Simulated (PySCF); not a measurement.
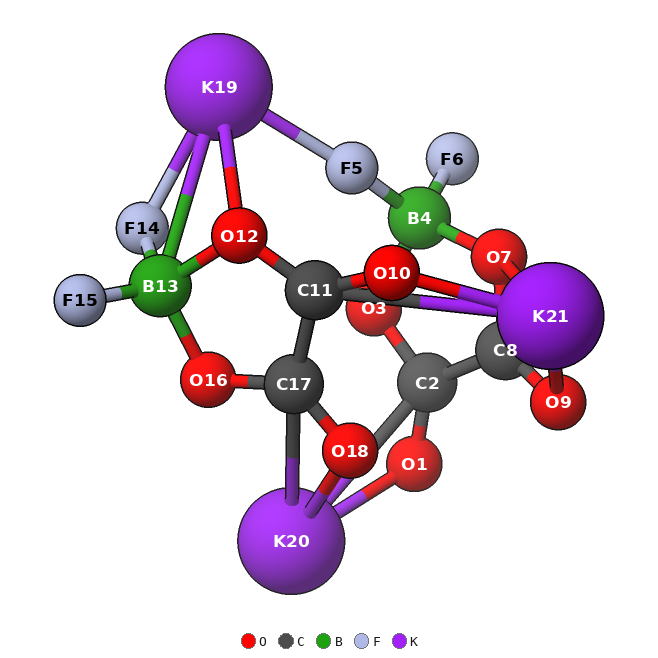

State: charge +1, singlet. Computed geometry: GFN2-xTB optimisation. No frequency run is at hand to confirm it as a minimum. Properties computed with delta-SCF UKS SCAN, pcX-2 on the ionised atom, pcseg-1 elsewhere, spin-free X2C (atomic blocks) (PySCF 2.14.0).

Give the core-electron binding energies (to vacuum) of C2 1s, O7 1s, F14 1s.

```tsv
atom	level	binding energy (eV)
C2	1s	298.5
O7	1s	542.7
F14	1s	696.1
```

The geometry is semi-empirical. Around B, K such bond lengths and angles can be off by a tenth of an ångström or more and by several degrees, and values that hang on the shape move with them.

The PySCF run behind this (21 atoms in its input) took 4.5 min on one thread of Arm Neoverse V2, with a peak memory of 0.75 GiB. The host was shared, so the time is rough.
